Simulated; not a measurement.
# MgS (CsCl type): optics runs under varied settings

Which of these optics inputs for MgS (CsCl type) end well? Each is run as it stands.

Computed with an electronic-structure code (plane waves, PAW; the settings change from run to run, as each input shows, unless a step's input says otherwise).

### Step 1. The system as given

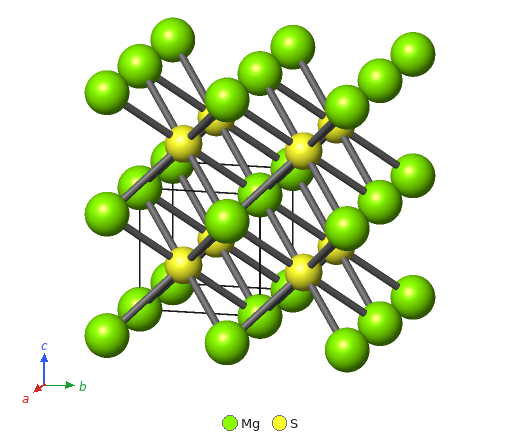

The starting structure, seen slightly off an axis (magnesium green, sulfur yellow). 2×2×2 cells are drawn. Atoms on the faces are drawn again on the opposite ones.

Structure file:

```xyz
2
Lattice="3.2628 0.0000 0.0000 0.0000 3.2628 0.0000 0.0000 0.0000 3.2628" Properties=species:S:1:pos:R:3 pbc="T T T"
Mg    0.0000    0.0000    0.0000
S     1.6314    1.6314    1.6314
```

Cell and atoms come from an earlier r2SCAN relaxation.

For scale, an earlier run with the standard settings (PBE, 6×6×6, gaussian width 0.1 eV, scissors 0 eV) gave tallest peak of ε₂: 17.8 at 5.85 eV.

### Step 2. Try 1

input.yaml reads:

```yaml
crystal:
  lattice:
    - [3.2628174072, 0.0, 0.0]
    - [0.0, 3.2628174072, 0.0]
    - [0.0, 0.0, 3.2628174072]
  atoms:
    - { symbol: Mg, position: [0.0, 0.0, 0.0] }
    - { symbol: S, position: [0.5, 0.5, 0.5] }
kpoints:
  mp_grid: { grid: [1, 1, 1] }
hamiltonian:
  xc: pbe
scf:
  occupations: { method: fermi_dirac, width: 0.02 }
output:
  optics:
    e_range: [2, 20]
    de: 0.05
    sigma: 0.03
    scissors: 0
    scheme: fermi_dirac
    drude_damping: 0.1
    bands: scf
  write_density: true
  write_potential: true
  elf: true
  volumetric_format: npy
```

Command:

```console
> dft run input.yaml --threads 4 --pin off --max-ram 3686MiB --backend cpu --events-out ev --progress --plain --runs-dir out
```

The log of the run:

```text
Warning: RAYON_NUM_THREADS=4 ignored (pool sized by the plan → 4); use --threads N
Engine: dft, aarch64-unknown-linux-gnu
Pseudopotentials: kind: paw
Pseudopotential: Mg, paw, valence charge 10, recommended cutoff 420 eV (normal), Mg.paw
Pseudopotential: S, paw, valence charge 6, recommended cutoff 420 eV (normal), S.paw
Functional definition: PBE
  parameter kappa = 0.804
  parameter beta = 0.06672455060314922
  exchange = pbe_x(kappa = kappa, mu = beta*pi^2/3)
  correlation = pbe_c(beta = beta)
Crystal: 2 atoms, lattice volume = 34.736 Å³
Basis set: ecut = 420 eV, 691 PW (Γ)
Bands: 12, of which v1, the nominal top of the filled ones, is band 8 counted from 1 (7 counted from 0)
Symmetry: 48 space group operations
Space group: Pm-3m (ITA 221), of the structure as read, at distance tolerance 3.3e-5 Å
k-points: 1
Non-local potential: Mg, projectors of the file, l = 0: 3, l = 1: 2, l = 2: 1
Non-local potential: S, projectors of the file, l = 0: 2, l = 1: 2, l = 2: 2
PAW form: soft (Blöchl's): semilocal exchange-correlation on the pseudo side does not see the compensation charge
PAW one-centre angular grid: Mg, 110 points (default); XC on 64 Gauss nodes
PAW one-centre angular grid: S, 110 points (default); XC on 64 Gauss nodes
Initial density: superposition of atomic densities (neutral atoms: chi_scale 0, normalization atom), corrected by the library's trained network
Initial wavefunctions: pseudopotential atomic-orbital guess
Functional: x = pbe(κ = 0.804, μ = 0.2195149727645171), c = pbe(β = 0.06672455060314922)
SCF iter   1: F=—  HF=-2819.427089 eV  |F-HF|=—  |Δ(HF+E_count)|=         —  Δρ=4.61e-2  dr2=1.02e0  ethr=1.77e-3  ⟨swp⟩=5.0  Hψ=67  notcnv=0
preconditioner: auto → none  [insulator: Δε(μ)=2.209 eV  Ē_g=10.054 eV  σ=0.020 eV  W_gap=1.00  n_scr=6 (ndim 8)  ℏωp=17.8 eV  f_vac=0.000  D(μ)=0.00/eV (n_scr^D=0)  ε∞_Penn≈4.1]
SCF iter   2: F=—  HF=-2819.286073 eV  |F-HF|=—  |Δ(HF+E_count)|=   1.41e-1  Δρ=1.87e-2  dr2=8.03e-2  ethr=1.77e-3  ⟨swp⟩=2.0  Hψ=28  notcnv=0
SCF iter   3: F=—  HF=-2819.336408 eV  |F-HF|=—  |Δ(HF+E_count)|=   5.03e-2  Δρ=9.08e-3  dr2=1.77e-2  ethr=5.02e-4  ⟨swp⟩=2.0  Hψ=18  notcnv=0
SCF iter   4: F=—  HF=-2819.362296 eV  |F-HF|=—  |Δ(HF+E_count)|=   2.59e-2  Δρ=3.85e-3  dr2=3.25e-3  ethr=1.11e-4  ⟨swp⟩=2.0  Hψ=20  notcnv=0
SCF iter   5: F=—  HF=-2819.368009 eV  |F-HF|=—  |Δ(HF+E_count)|=   5.71e-3  Δρ=8.44e-4  dr2=1.71e-4  ethr=2.03e-5  ⟨swp⟩=2.0  Hψ=20  notcnv=0
SCF iter   6: F=—  HF=-2819.368323 eV  |F-HF|=—  |Δ(HF+E_count)|=   3.14e-4  Δρ=9.04e-5  dr2=1.85e-6  ethr=1.07e-6  ⟨swp⟩=2.0  Hψ=20  notcnv=0
SCF iter   7: F=—  HF=-2819.368327 eV  |F-HF|=—  |Δ(HF+E_count)|=   3.95e-6  Δρ=5.49e-6  dr2=6.20e-9  ethr=1.16e-8  ⟨swp⟩=2.0  Hψ=16  notcnv=0
SCF iter   8: F=-2819.368327 eV  HF=-2819.368327 eV  |F-HF|=1.41e-11  |Δ(HF+E_count)|=   1.18e-8  Δρ=1.97e-7  dr2=7.26e-12  ethr=1.00e-12  ⟨swp⟩=2.0  Hψ=40  notcnv=0
SCF 1 converged in 8 iterations: F = -2819.368327 eV  dr2 = 7.26e-12
Optics k sum: 0 of 1 k-points
[...]
SCF converged after 8 iterations
Free energy (F): -2819.368327 eV
Harris-Foulkes:  -2819.368327 eV  (|F-HF|=1.41e-11)
Internal energy: -2819.368327 eV  (E = F + TS)
E sigma→0 (E₀):  -2819.368327 eV
Fermi energy:    8.524534 eV
--- Per-component energies (eV) ---
  E_band       = -317.291949
  E_kinetic    = 201.807271
  E_local      = -1632.053311  (includes V_loc(G=0)·N_el)
  E_nonlocal   = 119.107587
  E_hartree    = 577.915002
  E_xc         = -129.483452
  E_vxc        = -129.229326  (∫ρ·V_xc dr)
  E_paw        = -892.835754  (= ΣΔE_a)
  E_vpaw       = -32.754175  (= ΣTr[D̂ρ^β])
  E_aug_tail   = -0.000000  (compensation charges beyond the density's cutoff)
  E_ewald      = -1063.825669
  E_smearing   = -0.000000  (= −TS)
  E_closure    = -0.000000  (closes the sum)
  Σ components = -2819.368327   (vs F -2819.368327, Δ=0.00e0)
--- Band table (eV) ---
  k-point 0: bands = ["-68.9509", "-35.6881", "-35.6881", "-35.6881", "-5.0947", "7.4879", "7.4879", "7.4879", "9.5392", "13.1522", "13.1522", "20.9143"]
```

Wall time 1.5 s (4 threads of Arm Neoverse V2, shared host); peak memory 0.46 GiB.

From the head of optics.tsv:

```
# eps2_relative_error = 0.4099
# drude_weight_relative_error = 0.9484
# drude_damping_ev = 1e-1
# drude_plasma_energy_squared_ev2(xx yy zz xy xz yz) = 17.760321 17.760321 17.760321 0.000000 0.000000 0.000000
# drude_plasma_energy_ev(xx yy zz) = 4.214300 4.214300 4.214300
# f_sum_n_eff(xx yy zz) = 6.034695 6.034695 6.034695 of n_electrons = 16.000000
# n_bands = 12
# valid_up_to_ev = 7.443633
```

The dielectric function from optics.tsv (isotropic), one row in 3 (narrow peaks fall between the rows), cut at 7.4 eV, above which the bands summed leave lines out:

```tsv
E (eV)	ε₂ xx	ε₁ xx
2.00	0.43	4.71
2.15	0.65	5.68
2.30	0.99	6.42
2.45	1.28	7.01
2.60	1.56	7.56
2.75	1.89	8.06
2.90	2.24	8.54
3.05	2.70	8.98
3.20	3.18	9.30
3.35	3.68	9.57
3.50	4.16	9.79
3.65	4.59	10.00
3.80	5.03	10.26
3.95	5.52	10.61
4.10	6.19	11.06
4.25	6.95	11.32
4.40	7.73	12.18
4.55	9.99	12.78
4.70	11.92	11.78
4.85	13.44	11.45
5.00	15.32	10.00
5.15	17.06	8.30
5.30	18.35	5.85
5.45	18.35	2.15
5.60	16.76	0.70
5.75	16.03	-0.77
5.90	15.36	-1.76
6.05	14.56	-2.78
6.20	14.02	-4.07
6.35	13.28	-5.18
6.50	11.67	-7.11
6.65	8.96	-7.41
6.80	7.37	-5.93
6.95	7.44	-5.44
7.10	7.09	-5.79
7.25	6.04	-5.99
7.40	5.07	-5.51
```

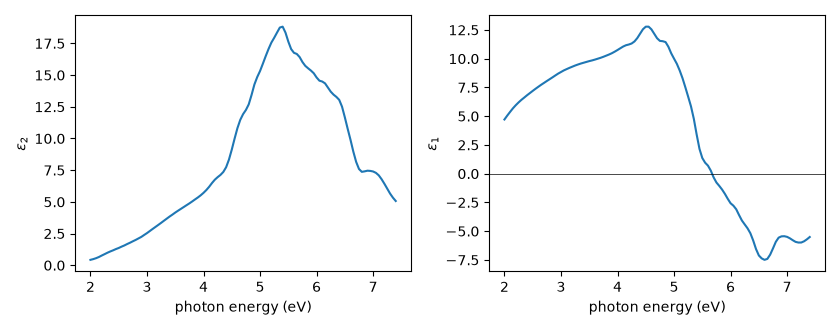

ε₂ and ε₁ against photon energy, from the bands summed.

Tallest peaks of ε₂ in the range shown: 18.8 at 5.40 eV, 7.5 at 6.90 eV. The program's own estimate of the error of ε₂ is over 5 %, so the mesh doesn't settle this spectrum.

**Diagnosis.** No error, yet the numbers are spoiled by the input. The mesh is a single k point. Fix: use a mesh like that of the sound run.

### Step 3. Try 2

input.yaml reads:

```yaml
crystal:
  lattice:
    - [3.2628174072, 0.0, 0.0]
    - [0.0, 3.2628174072, 0.0]
    - [0.0, 0.0, 3.2628174072]
  atoms:
    - { symbol: Mg, position: [0.0, 0.0, 0.0] }
    - { symbol: S, position: [0.5, 0.5, 0.5] }
kpoints:
  mp_grid: { grid: [6, 6, 6] }
hamiltonian:
  xc: r2scan
scf:
  occupations: { method: fermi_dirac, width: 0.02 }
output:
  optics:
    e_range: [0.5, 6]
    de: 0.2
    sigma: 0.25
    scissors: 0
    scheme: fermi_dirac
    drude_damping: 0.05
    bands: { spectra_wanted_up_to: 6 }
```

Command:

```console
> dft run input.yaml --threads 4 --pin off --max-ram 3686MiB --backend cpu --events-out ev --progress --plain --runs-dir out
```

The log of the run:

```text
Warning: RAYON_NUM_THREADS=4 ignored (pool sized by the plan → 4); use --threads N
Engine: dft, aarch64-unknown-linux-gnu
Pseudopotentials: kind: paw
Pseudopotential: Mg, paw, valence charge 10, recommended cutoff 500 eV (meta_gga), Mg.paw
Pseudopotential: S, paw, valence charge 6, recommended cutoff 500 eV (meta_gga), S.paw
Functional definition: r2SCAN
  parameter k0 = 0.174
  parameter k1 = 0.065
  parameter a1 = 4.9479
  exchange = r2scan_x(k0 = k0, k1 = k1, a1 = a1)
  correlation = r2scan_c
Crystal: 2 atoms, lattice volume = 34.736 Å³
Basis set: ecut = 500 eV, 895 PW (Γ), exchange–correlation on 96×96×96 points (64 copies of the dense FFT grid, shifted against one another)
Bands: 12, of which v1, the nominal top of the filled ones, is band 8 counted from 1 (7 counted from 0)
Symmetry: 48 space group operations
Space group: Pm-3m (ITA 221), of the structure as read, at distance tolerance 3.3e-5 Å
k-points: 20 of 216
Non-local potential: Mg, projectors of the file, l = 0: 3, l = 1: 2, l = 2: 1
Non-local potential: S, projectors of the file, l = 0: 2, l = 1: 2, l = 2: 2
PAW form: soft (Blöchl's): semilocal exchange-correlation on the pseudo side does not see the compensation charge
PAW frozen core: Mg, regenerated for the run's functional (the file was generated under x = pbe(κ = 0.804, μ = 0.2195149727645171), c = pbe(β = 0.06672455060314922))
PAW frozen core: S, regenerated for the run's functional (the file was generated under x = pbe(κ = 0.804, μ = 0.2195149727645171), c = pbe(β = 0.06672455060314922))
PAW one-centre angular grid: Mg, 302 points (default); XC on 224 Gauss nodes
PAW one-centre angular grid: S, 302 points (default); XC on 160 Gauss nodes
Initial density: superposition of atomic densities (neutral atoms: chi_scale 0, normalization atom), corrected by the library's trained network
Initial wavefunctions: pseudopotential atomic-orbital guess
Functional: x = r2scan, c = r2scan; τ floored in thin density (d = 2e-4 eV/Å³)
SCF iter   1: F=—  HF=-2834.096676 eV  |F-HF|=—  |Δ(HF+E_count)|=         —  Δρ=8.89e-3  dr2=2.85e-2  dr2_τ=7.18e-3  ethr=1.77e-3  ⟨swp⟩=6.4  Hψ=1528  notcnv=0
preconditioner: auto → none  [insulator: Δε(μ)=0.105 eV  Ē_g=11.984 eV  σ=0.020 eV  W_gap=0.87  n_scr=6 (ndim 8)  ℏωp=17.8 eV  f_vac=0.000  D(μ)=0.18/eV (n_scr^D=0)  ε∞_Penn≈3.2]
SCF iter   2: F=—  HF=-2834.157659 eV  |F-HF|=—  |Δ(HF+E_count)|=   6.10e-2  Δρ=3.84e-3  dr2=3.83e-3  dr2_τ=1.45e-4  ethr=1.78e-4  ⟨swp⟩=2.2  Hψ=565  notcnv=0
SCF iter   3: F=—  HF=-2834.159173 eV  |F-HF|=—  |Δ(HF+E_count)|=   1.51e-3  Δρ=7.96e-4  dr2=1.67e-4  dr2_τ=1.11e-5  ethr=2.39e-5  ⟨swp⟩=2.9  Hψ=467  notcnv=0
SCF iter   4: F=—  HF=-2834.159238 eV  |F-HF|=—  |Δ(HF+E_count)|=   6.48e-5  Δρ=1.02e-4  dr2=4.12e-6  dr2_τ=3.17e-7  ethr=1.04e-6  ⟨swp⟩=2.0  Hψ=293  notcnv=0
SCF iter   5: F=—  HF=-2834.159242 eV  |F-HF|=—  |Δ(HF+E_count)|=   4.45e-6  Δρ=2.60e-5  dr2=1.90e-7  dr2_τ=4.16e-9  ethr=2.57e-8  ⟨swp⟩=2.0  Hψ=318  notcnv=0
SCF iter   6: F=—  HF=-2834.159239 eV  |F-HF|=—  |Δ(HF+E_count)|=   3.48e-6  Δρ=5.82e-6  dr2=9.05e-9  dr2_τ=8.17e-10  ethr=1.19e-9  ⟨swp⟩=2.0  Hψ=320  notcnv=0
SCF iter   7: F=—  HF=-2834.159239 eV  |F-HF|=—  |Δ(HF+E_count)|=   1.09e-9  Δρ=1.12e-6  dr2=6.89e-10  dr2_τ=2.48e-11  ethr=5.66e-11  ⟨swp⟩=2.0  Hψ=318  notcnv=0
SCF iter   8: F=—  HF=-2834.159239 eV  |F-HF|=—  |Δ(HF+E_count)|=  1.09e-10  Δρ=4.18e-7  dr2=8.92e-11  dr2_τ=1.75e-12  ethr=4.30e-12  ⟨swp⟩=2.1  Hψ=298  notcnv=0
SCF iter   9: F=-2834.159239 eV  HF=-2834.159239 eV  |F-HF|=4.55e-13  |Δ(HF+E_count)|=  2.27e-11  Δρ=1.25e-8  dr2=3.46e-14  dr2_τ=7.72e-15  ethr=1.00e-12  ⟨swp⟩=1.3  Hψ=653  notcnv=0
SCF 1 converged in 9 iterations: F = -2834.159239 eV  dr2 = 3.46e-14
NSCF: frozen V_eff on 20 k-points
Optics k sum: 0 of 20 k-points
[...]
output.optics: what the bands over the 17 summed would add to eps1, eps2 and the energy-loss function is held between a lower and an upper bound (7 Lanczos steps). eps1, eps2 and their loss function (loss_summed_bands) are given on every row as the summed bands alone make them. Along an axis, on a row where the two bounds hold the loss function to about 1 % of the greater of itself and 0.5 % of |1/eps|, its cell (loss_completed) is given, with the completed eps1 and eps2 that it is formed of (a cell that is left empty reads nan in the table and null in the record). The two bounds hold it so along every axis on all 28 rows up to 6.000 eV. The run works to bound the rows up to 6.000 eV and no higher ones: a peak of the loss function over that energy may be left empty with no warning. To have the run work for it, set output.optics.bands.spectra_wanted_up_to to a higher energy. perfect_screening_sum, loss_f_sum_n_eff and, beside carriers, perfect_screening_limit are those of loss_summed_bands: over the bounded function the two sums would run over rows that are not all bounded, and lack what the bands left out lay past the top of the energy grid. Bounded is said of the bands left out alone, which are those that the basis at basis.ecutwfc holds: it says nothing of that cutoff, of the k-point mesh, of what the sum inside its cells errs by (eps2_relative_error), of the factors of all_electron_strengths, nor of how far the SCF is converged. The bands left out are taken at the k-points, and what their mean over the points' cells stands off that by is in neither bound: the run's estimate of it, which the test of a row counts in, is 0.01 % of |eps| at the most among the values given; where the mean stood off by over 0.5 % the points' spread read 0.1 to 3 times that
SCF converged after 9 iterations
Free energy (F): -2834.159239 eV
Harris-Foulkes:  -2834.159239 eV  (|F-HF|=4.55e-13)
Internal energy: -2834.158967 eV  (E = F + TS)
E sigma→0 (E₀):  -2834.159103 eV
Entropy (-TS):   -0.000272 eV (-0.136 meV/atom)
Fermi energy:    8.153312 eV
--- Per-component energies (eV) ---
  E_band       = -346.209157
  E_kinetic    = 184.384957
  E_local      = -1627.708398  (includes V_loc(G=0)·N_el)
  E_nonlocal   = 123.835612
  E_hartree    = 576.023920
  E_xc         = -120.076417
  E_vxc        = -135.557498  (∫ρ·V_xc dr)
  E_paw        = -906.656997  (= ΣΔE_a)
  E_vpaw       = -50.288062  (= ΣTr[D̂ρ^β])
  E_aug_tail   = -0.000000  (compensation charges beyond the density's cutoff)
  E_vtau       = 7.076390  (kinetic-family band-sum trace: ∫τ·v_τ [+ j·A + Jᵃ·Aᵃ] dr)
  E_ewald      = -1063.825669
  E_core_change = -0.135975  (= ΣΔE_core)
  E_smearing   = -0.000272  (= −TS)
  E_closure    = -0.000000  (closes the sum)
  Σ components = -2834.159239   (vs F -2834.159239, Δ=0.00e0)
--- Band table (eV; the first three rows and the last of 20) ---
  k-point 0: bands = ["-71.7997", "-36.8912", "-36.8912", "-36.8912", "-6.5712", "6.6569", "6.6569", "6.6569", "9.6758", "12.9142", "12.9142", "21.6798"]
  k-point 1: bands = ["-71.7996", "-36.8942", "-36.8910", "-36.8910", "-6.3247", "4.6802", "6.8275", "6.8275", "10.6790", "13.3001", "14.5734", "19.0201"]
  k-point 2: bands = ["-71.7993", "-36.9001", "-36.8905", "-36.8905", "-5.7304", "2.2636", "7.2139", "7.2139", "11.8282", "14.4277", "15.9061", "16.8279"]
  k-point 19: bands = ["-71.7980", "-36.9004", "-36.9004", "-36.9004", "-3.3874", "4.1121", "4.1121", "4.1121", "10.1038", "10.1038", "10.1038", "14.3194"]
```

It took 3.6 s on 4 threads of Arm Neoverse V2, shared host; peak memory 0.51 GiB.

From the head of optics.tsv:

```
# eps2_relative_error = 0.0007
# drude_weight_relative_error = 0.0179
# drude_damping_ev = 5e-2
# drude_plasma_energy_squared_ev2(xx yy zz xy xz yz) = 0.555325 0.555325 0.555325 0.000000 0.000000 0.000000
# drude_plasma_energy_ev(xx yy zz) = 0.745201 0.745201 0.745201
# f_sum_n_eff(xx yy zz) = 7.656946 7.656946 7.656946 of n_electrons = 16.000000
# n_bands = 17
# n_bands_set_by = photon_energy
# valid_up_to_ev = 12.590388
```

The dielectric function from optics.tsv (isotropic), one row in 2:

```tsv
E (eV)	ε₂ xx	ε₁ xx
0.60	0.13	4.84
1.00	0.03	5.92
1.40	0.01	6.35
1.80	0.01	6.70
2.20	0.03	7.10
2.60	0.11	7.65
3.00	0.40	8.36
3.40	0.96	9.09
3.80	1.75	9.78
4.20	2.77	10.47
4.60	4.11	11.19
5.00	6.17	11.86
5.40	9.19	11.71
5.80	12.51	9.90
```

(Continued in part 2 of 2.)
